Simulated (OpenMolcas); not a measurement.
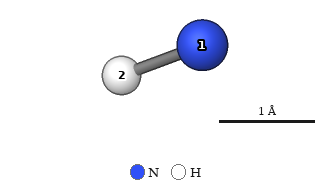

Fig. 1: The input geometry (ball-and-stick view, seen at a tilt; atoms are numbered from 1 in the order of the input). Bond lengths as drawn: H–N 1.04 Å.

Single-point calculation of NH (charge +1)

NH (imidogen), charge +1, multiplicity 2, computed with HF/aug-cc-pVTZ, UHF (OpenMolcas 26.06).

The geometry is that of the parent species in another charge or spin state.

## Output
```
--- Start Module: gateway ---

                                              &GATEWAY

                       available to each process: 1.9 GB of memory, 1 thread

 Basis Set     1 Label: N.AUG-CC-PVTZ
 Basis set is read from library:.
 basistype.tbl is not found

 Basis Set     2 Label: H.AUG-CC-PVTZ
 Basis set is read from library:.
 basistype.tbl is not found

++    Symmetry information:
      ---------------------

                    Character Table for C1

                             E
                    a        1  x, y, xy, Rz, z, xz, Ry, yz, Rx, I
--

++    Basis set information:
      ----------------------

      Basis set label: N.AUG-CC-PVTZ.........

      Electronic valence basis set:
      ------------------
      Associated Effective Charge   7.000000 au
      Associated Actual Charge      7.000000 au
      Nuclear Model: Point charge

      Shell  nPrim  nBasis  Cartesian Spherical Contaminant
         s      11       5        X
         p       6       4        X
         d       3       3                 X
         f       2       2                 X

      Basis set label: H.AUG-CC-PVTZ.........

      Electronic valence basis set:
      ------------------
      Associated Effective Charge   1.000000 au
      Associated Actual Charge      1.000000 au
      Nuclear Model: Point charge

      Shell  nPrim  nBasis  Cartesian Spherical Contaminant
         s       6       4        X
         p       3       3        X
         d       2       2                 X
--

++    Molecular structure info:
      -------------------------

                    ************************************************
                    **** Cartesian Coordinates / bohr, angstrom ****
                    ************************************************

     Center  Label                x              y              z                     x              y              z
        1      N1               0.000000       0.000000       0.000000              0.000000       0.000000       0.000000
        2      H2               0.000000       0.000000       1.958153              0.000000       0.000000       1.036210
--

            Nuclear Potential Energy              3.57479707 au

--- Stop Module: gateway /rc=_RC_ALL_IS_WELL_ ---

--- Start Module: seward ---

                                              &SEWARD

                       available to each process: 1.9 GB of memory, 1 thread

               SEWARD will generate:
                  Multipole Moment integrals up to order  2
                  Kinetic Energy integrals
                  Nuclear Attraction integrals (point charge)
                  One-Electron Hamiltonian integrals
                  Velocity integrals
                  Orbital angular momentum around (  0.0000   0.0000   0.1315 )
                  Velocity quadrupole around (  0.0000   0.0000   0.1315 )
                  Two-Electron Repulsion integrals

                   Integrals are discarded if absolute value <: 1.00E-14
                   Integral cutoff threshold is set to       <: 1.00E-16

            Nuclear Potential Energy              3.57479707 au

      Basis set specifications :
      Symmetry species         a
      Basis functions           69

--- Stop Module: seward /rc=_RC_ALL_IS_WELL_ ---

--- Start Module: scf ---

                                                &SCF

                       available to each process: 1.9 GB of memory, 1 thread

++    Input section:
      --------------

      Header of the integral files:

      Cartesian coordinates in angstrom:
      -----------------------------------------------------
      No.  Label        X            Y            Z
      -----------------------------------------------------
       1   N1         0.00000000   0.00000000   0.00000000
       2   H2         0.00000000   0.00000000   1.03621000
      -----------------------------------------------------
      Nuclear repulsion energy =    3.57479707
--

++    Orbital specifications:
      -----------------------

      Symmetry species               1
                                     a
      Frozen orbitals                0
      Start temperature = 0.500
      End temperature   = 0.010
      Temperature Factor= 0.460
      Deleted orbitals               0
      Total number of orbitals      69
      Number of basis functions     69
--

      Molecular charge                           1.000

++    Optimization specifications:
      ----------------------------

      SCF Algorithm: Conventional USCF
      D(i)-D(i-1) density differences are used
      Number of density matrices in core                 5
      Maximum number of NDDO SCF iterations            400
      Maximum number of HF SCF iterations              400
      Threshold for SCF energy change             1.00E-10
      Threshold for density matrix                1.00E-07
      Threshold for Fock matrix                   1.00E-07
      Threshold for linear dependence             1.00E-09
      Threshold at which DIIS is turned on        1.50E-01
      Maximum depth in the DIIS procedure                5
      Maximum depth in the BFGS Hessian update          30
      Threshold at which QNR/C2DIIS is turned on  7.50E-02
      Threshold for Norm(delta) (QNR/C2DIIS)      1.00E-05
      All orbitals punched on: UHFORB
--

      Input vectors read from INPORB
      Orbital file label: *Guess orbitals

++ Convergence information
                               UHF SCF        iterations: Energy and convergence statistics

Iter     Tot. SCF        One-elec.       Two-elec.     Energy      Max Dij or  Max Fij      DNorm      TNorm      AccCon     Time
         Energy          Energy          Energy        Change      Delta Norm                                                in Sec.
   1   -53.068300396   -75.847468224    19.204370756   0.00E+00    1.59E-01*   1.39E+00*    4.36E+00   3.89E+01   None         0.
   2   -53.360450025   -75.327666321    18.392419224  -2.92E-01*   5.15E-02*   4.08E-02*    1.08E+01   3.79E+01   EDIIS        0.
   3   -54.095784822   -77.832533045    20.161951151  -7.35E-01*   4.50E-02*   6.87E-02*    1.06E+01   3.97E+01   EDIIS        0.
   4   -54.318381067   -77.216688770    19.323510631  -2.23E-01*   6.12E-02*   4.01E-02*    9.71E-01   3.93E+01   EDIIS        0.
   5   -54.350805880   -77.536304317    19.610701365  -3.24E-02*   1.72E-02*   1.59E-02*    4.24E-01   3.95E+01   EDIIS        0.
   6   -54.351817884   -77.481858153    19.555243197  -1.01E-03*   1.07E-02*   6.14E-03*    1.29E-01   3.95E+01   EDIIS        0.
   7   -54.352008769   -77.497486914    19.570681073  -1.91E-04*   4.38E-03*   2.27E-03*    5.90E-02   3.95E+01   EDIIS        0.
   8   -54.352056214   -77.494782527    19.567929241  -4.74E-05*   2.38E-03*   1.22E-03*    2.79E-02   3.95E+01   EDIIS        0.
   9   -54.352070694   -77.495699332    19.568831567  -1.45E-05*   1.23E-03*   5.86E-04*    1.49E-02   3.95E+01   EDIIS        0.
  10   -54.352075824   -77.495581474    19.568708578  -5.13E-06*   6.97E-04*   3.60E-04*    8.45E-03   3.95E+01   EDIIS        0.
  11   -54.352202353   -77.495637704    19.568638279  -1.27E-04*   1.49E-03*   1.59E-03*    3.15E-02   3.95E+01   EDIIS        0.
  12   -54.501228106   -77.501597684    19.425572506  -1.49E-01*   7.20E-02*   5.26E-02*    1.05E+00   3.95E+01   EDIIS        0.
  13   -54.508983227   -77.651270387    19.567490088  -7.76E-03*   2.35E-02*   1.68E-02*    3.25E-01   3.96E+01   EDIIS        0.

       Fermi aufbau procedure completed!
      nOcc(alpha)=    4
      nOcc(beta) =    3

  14   -54.510020802   -77.637753908    19.552936035  -1.04E-03*   4.03E-03*   1.22E-02*    1.26E-01   3.96E+01   c2DIIS       0.
  15   -54.510225621   -77.644652228    19.559629536  -2.05E-04*   2.73E-03*   6.90E-04*    2.85E-02   3.96E+01   QNRc2DIIS    0.
  16   -54.510229450   -77.642480132    19.557453611  -3.83E-06*   2.54E-03*   4.14E-04*    8.43E-03   3.96E+01   QNRc2DIIS    0.
  17   -54.510230662   -77.642858781    19.557831048  -1.21E-06*   4.89E-04*   5.92E-05*    8.07E-03   3.96E+01   QNRc2DIIS    0.
  18   -54.510230733   -77.642777175    19.557749370  -7.09E-08*   4.13E-04*   3.32E-05*    1.16E-03   3.96E+01   QNRc2DIIS    0.
  19   -54.510230754   -77.642837331    19.557809505  -2.14E-08*   4.49E-05*   1.22E-05*    9.70E-04   3.96E+01   QNRc2DIIS    0.
  20   -54.510230754   -77.642831896    19.557804070  -4.95E-10*   3.37E-06    8.22E-07*    1.23E-04   3.96E+01   QNRc2DIIS    0.
  21   -54.510230754   -77.642832181    19.557804355  -5.33E-12    1.91E-06    2.91E-07*    1.25E-05   3.96E+01   QNRc2DIIS    0.
  22   -54.510230754   -77.642832208    19.557804382  -9.38E-13    2.17E-07    4.11E-08     7.26E-06   3.96E+01   QNRc2DIIS    0.

       Convergence after  22 Iterations
--

 *****************************************************************************************************************************
 *                                             SCF/KS-DFT Program, Final results                                             *
 *                                                       Final Results                                                       *
 *****************************************************************************************************************************

::    Total SCF energy                                -54.5102307545
      One-electron energy                             -77.6428322084
      Two-electron energy                              19.5578043821
      Nuclear repulsion energy                          3.5747970718
      Kinetic energy (interpolated)                    54.5056043405
      Virial theorem                                    1.0000848796
      Total spin, S(S+1)                                0.7566718048
      Total spin, S                                     0.5033303568
      Max non-diagonal density matrix element           0.0000000587
      Max non-diagonal Fock matrix element              0.0000000199

      All orbitals with orbital energies smaller than  E(LUMO)+0.5 are printed

++    Molecular orbitals:
      -------------------

      Title: UHF orbitals (alpha)

      Molecular orbitals for symmetry species 1: a

          Orbital            1         2         3         4         5         6         7         8         9        10
          Energy          -16.2103   -1.5903   -1.0514   -1.0396   -0.4108   -0.1626   -0.0755   -0.0715   -0.0640   -0.0399
          Occ. No.          1.0000    1.0000    1.0000    1.0000    0.0000    0.0000    0.0000    0.0000    0.0000    0.0000

          Orbital           11        12        13
          Energy            0.0023    0.0371    0.0380
          Occ. No.          0.0000    0.0000    0.0000

--

      All orbitals with orbital energies smaller than  E(LUMO)+0.5 are printed

++    Molecular orbitals:
      -------------------

      Title: UHF orbitals (beta)

      Molecular orbitals for symmetry species 1: a

          Orbital            1         2         3         4         5         6         7         8         9        10
          Energy          -16.1738   -1.4538   -1.0081   -0.3821   -0.3100   -0.1563   -0.0689   -0.0608   -0.0483   -0.0348
          Occ. No.          1.0000    1.0000    1.0000    0.0000    0.0000    0.0000    0.0000    0.0000    0.0000    0.0000

          Orbital           11        12        13
          Energy            0.0049    0.0383    0.0462
          Occ. No.          0.0000    0.0000    0.0000

--

++    Molecular charges:
      ------------------

      Mulliken charges per centre and basis function type
      ---------------------------------------------------

                            N1                      H2
                     alpha        beta       alpha        beta
      1s           2.0000      1.9900      0.2281      0.2724
      2px          0.0610      0.0000      0.0005      0.0000
      2pz          0.7470      0.7143      0.0099      0.0080
      2py          0.9247      0.0000      0.0082      0.0000
      3d2+         0.0006      0.0004      0.0000      0.0000
      3d1+         0.0001      0.0000      0.0003      0.0000
      3d0          0.0095      0.0100      0.0048      0.0042
      3d1-         0.0013     -0.0000      0.0040      0.0000
      3d2-         0.0002      0.0001      0.0000      0.0000
      4f3+         0.0000      0.0000      0.0000      0.0000
      4f2+         0.0000      0.0001      0.0000      0.0000
      4f1+        -0.0000      0.0000      0.0000      0.0000
      4f0          0.0000      0.0006      0.0000      0.0000
      4f1-        -0.0000      0.0000      0.0000      0.0000
      4f2-         0.0000      0.0000      0.0000      0.0000
      4f3-         0.0000      0.0000      0.0000      0.0000
      Total        3.7443      2.7155      0.2557      0.2845
      Total              6.4598                  0.5402

      Charge            0.5402                  0.4598

      Total electronic charge=    7.000000

      Total            charge=    1.000000
--

++    Molecular orbitals:
      -------------------

      Title: Natural orbitals

      Molecular orbitals for symmetry species 1: a

          Orbital            1         2         3         4         5         6         7         8         9        10
          Energy          -16.1814   -1.0649   -1.4938   -0.6474    0.8126    0.6861    4.5616   -0.3959   -0.0585   -0.0690
          Occ. No.          2.0000    1.9995    1.9972    1.0000    0.0028    0.0005    0.0000    0.0000    0.0000    0.0000

          Orbital           11        12        13        14        15        16        17        18        19        20
          Energy            0.1162   -0.0625    0.0673    0.1746    0.0405    0.0381    0.5216    0.1727    0.4682    0.5807
          Occ. No.          0.0000    0.0000    0.0000    0.0000    0.0000    0.0000    0.0000    0.0000    0.0000    0.0000

          Orbital           21        22        23        24        25        26        27        28        29        30
          Energy            0.2935    0.2889    0.4488    0.4644    0.7482    1.2271    0.6189    0.8463    0.6469    0.6535
          Occ. No.          0.0000    0.0000    0.0000    0.0000    0.0000    0.0000    0.0000    0.0000    0.0000    0.0000

          Orbital           31        32        33        34        35        36        37        38        39        40
          Energy            0.9714    1.3671    0.9936    0.9867    1.1271    1.1271    1.1547    5.0212    2.0927    4.4662
          Occ. No.          0.0000    0.0000    0.0000    0.0000    0.0000    0.0000    0.0000    0.0000    0.0000    0.0000

          Orbital           41        42        43        44        45        46        47        48        49        50
          Energy            1.3492    6.8573    2.9011    3.3747    1.3639    2.7169    1.4063    3.2260    4.2629    1.8335
          Occ. No.          0.0000    0.0000    0.0000    0.0000    0.0000    0.0000    0.0000    0.0000    0.0000    0.0000

          Orbital           51        52        53        54        55        56        57        58        59        60
          Energy            1.8189    3.0071    4.3840    2.9993    3.6437    3.4886    4.3050    4.3839    4.6475    5.4670
          Occ. No.          0.0000    0.0000    0.0000    0.0000    0.0000    0.0000    0.0000    0.0000    0.0000    0.0000

          Orbital           61
          Energy            5.4956
          Occ. No.          0.0000

--

++    Molecular properties:
      ---------------------

      Charge (e):
                      =    1.0000
      Dipole Moment (debye):
      Origin of the operator (angstrom)=    0.0000    0.0000    0.0696
                   X= -2.6907E-15               Y= -5.7819E-15               Z=  2.0705E+00           Total=  2.0705E+00
      Center of Charge (angstrom)
                     X=   -0.00000000               Y=   -0.00000000               Z=    0.50063967
      Quadrupole Moment (debye*angstrom):
      Origin of the operator (angstrom)=    0.0000    0.0000    0.0696
                  XX= -3.5455E+00              XY= -2.7030E-01              XZ=  4.2396E-15              YY= -4.5287E+00
                  YZ=  1.1428E-14              ZZ= -3.0776E+00
      In traceless form (debye*angstrom)
                  XX=  2.5761E-01              XY= -4.0544E-01              XZ=  6.3594E-15              YY= -1.2171E+00
                  YZ=  1.7141E-14              ZZ=  9.5953E-01
--

--- Stop Module: scf /rc=_RC_ALL_IS_WELL_ ---
--- Module scf spent 1 second ---

.##################.
.# Happy landing! #.
.##################.

    Timing: Wall=2.74 User=2.05 System=0.69
```

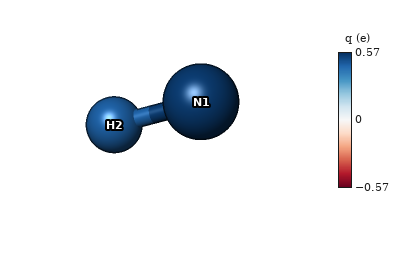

Fig. 2: Mulliken charges, as the colour of each atom (ball-and-stick view, seen at a tilt; atoms are numbered from 1 in the order of the input). By element: N +0.54 and H +0.46 e.

This output came from the following input.

## Input file
```
&gateway
 baslib = $CurrDir
 coord
 2
 angstrom
 N        0.000000       0.000000       0.000000
 H        0.000000       0.000000       1.036210
 basis = aug-cc-pVTZ
 group = NoSym

&seward

&scf
 uhf
 charge = 1
 spin = 2
 thresholds = 1e-10 1e-07 1e-07 1e-05
 prorbitals = 1 1
```

Launch command:
```bash
export MOLCAS_MEM=1860
pymolcas calc.inp > calc.log
```

## Results in brief

```csv
quantity,value
outcome,converged
total energy,−54.510231 hartree
basis functions,69
⟨S²⟩,0.757
hardware,"1 thread of Arm Neoverse V2, 24 GiB of memory available, shared host"
wall time,2.9 s
peak memory,0.41 GiB
```

## Notes

The record of the run, not the program, notes: the Hartree-Fock reference is not the lowest state of its kind.
